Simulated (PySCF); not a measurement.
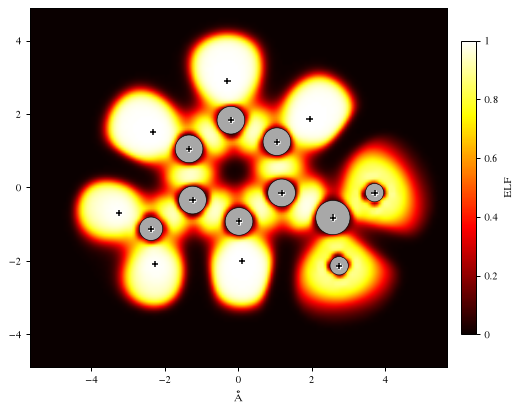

The electron localisation function on a plane through atoms (crosses mark nuclei in the plane; grey discs cover the cores).

Method: PySCF 2.14.0, PBE0/pcSseg-1, SCF density, gas phase, non-relativistic.

Candidates:
A. C5H2F2O2 (SMILES O=C(F)c1cc(F)co1)
B. C6H6BF2N (SMILES Nc1cccc(B(F)F)c1)
C. C7H9N (SMILES CC#CC1=NCCC1)

**Which system is this?**

Candidate B: C6H6BF2N on the plane of atoms C2, C3 and C4, which holds N, C, B, F and H. B–F (1.32 Å): the ELF peaks at about 0.85 between the atoms, as expected for a shared but strongly polarised pair. C–N (1.38 Å): the ELF peaks at about 0.95 between the atoms; a covalent bond.

Run times: 3 timed runs behind this (PBE0/pcSseg-1 NMR shielding) needed 23 to 32 s of wall time each, on one thread of Arm Neoverse V1 or Arm Neoverse V2. Shared hosts.
